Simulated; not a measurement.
# Counting the atoms in a cell of LaBi

LaBi in the cubic space group F4̄3m, with a = 7.296 Å. Cell and atoms were relaxed with PBEsol.

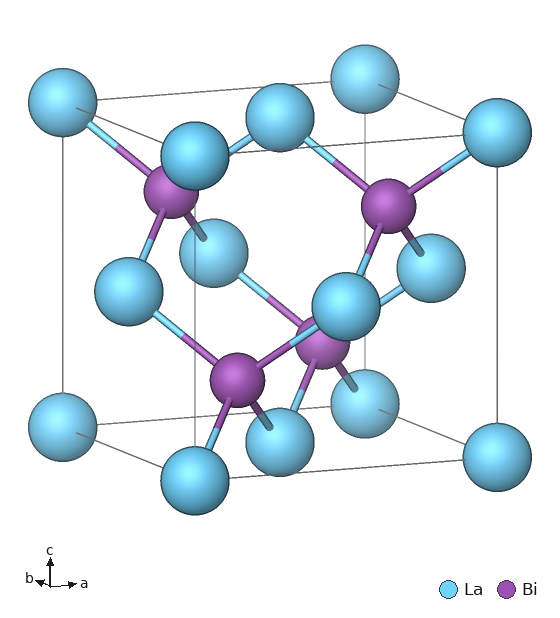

The picture shows more atoms than one cell owns: a corner is shared by eight cells, an edge by four and a face by two. That gives:

```
element        place  drawn  share of each  atoms
     La  at a corner      8            1/8      1
     La    on a face      6            1/2      3
     Bi       inside      4              1      4
```

So the cell holds 4 La and 4 Bi, which is four formula units of LaBi.

Its volume is 388.43 Å³ and the atoms in it weigh 1391.54 u, so the density is 1391.54 × 1.6605 / 388.43 = 5.95 g/cm³.

This arrangement was built for the calculation; it isn't taken from a measured crystal.

The run (cell relaxation, PBEsol, LaBi, 2 atoms, k-mesh 6×6×6, cutoff 420 eV) took 5.6 s on 2 threads of Arm Neoverse V1, shared host.
